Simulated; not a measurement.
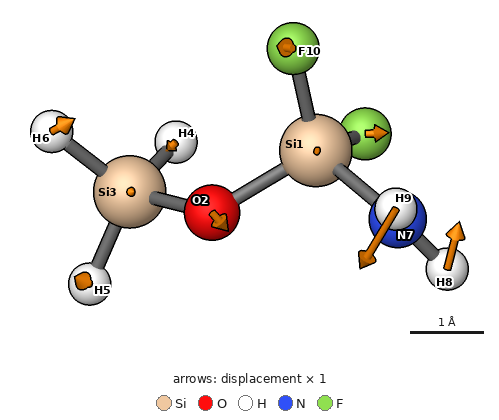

This is a relaxation of Si₂NH₅OF₂. The starting structure is drawn; orange arrows show the displacements, at their true length. The two geometries are superimposed by the best rigid fit.

Style: ball-and-stick. Shown at a tilt.

The run prepares the start of a later molecular dynamics calculation, from a guessed geometry.

These are results of RKS PBE-D4/STO-3G, not measurements. Settings: no spin polarisation; force threshold 0.02 eV/Å; at most 40 steps.

Atoms of which element are displaced furthest, and by how much?

Hydrogen: up to 1.14 Å, against 0.40 Å for fluorine.

What did the optimiser do to the structure, and how much energy did it gain?

Over 35 accepted moves (39 points after the start) the energy falls by 49.2 kJ/mol. The largest force component goes from 4 to 0.017 eV/Å. The line search rejected the trial steps at points 25, 26, 28, 34 of the run, counted from 0. The forces were under the threshold at step 11 (counted from 0), but the run went on from there. An H atom moves most after the best rigid fit: 1.14 Å. By element the largest moves are H 1.14 Å, F 0.40 Å, O 0.39 Å, N 0.35 Å, Si 0.11 Å. Near-neighbour distances that change, for instance: F–Si 1.589 → 1.649 Å, O–Si 1.680 → 1.719 Å, N–Si 1.820 → 1.789 Å. Among the angles between lasting bonds that change: H–N–H 120.0° → 102.6°, Si–N–H 120.0° → 107.2°, Si–N–H 120.0° → 108.3°. Among other motions, groups turn about O–Si by about 30°, O–Si by about 30°.

Limits of the set-up: STO-3G is a minimal basis, so the numbers are rough.

Cost: the PBE-D4/STO-3G relaxation behind this (11 atoms in its input) took 2.1 min on one thread of Arm Neoverse V1, with a peak memory of 0.15 GiB. The command was `dft run input.yaml --threads 1 --pin off --max-ram 2048MiB --backend cpu --events-out ev --progress --plain --runs-dir out`. The host was shared, so the time is rough. The program was a development build.
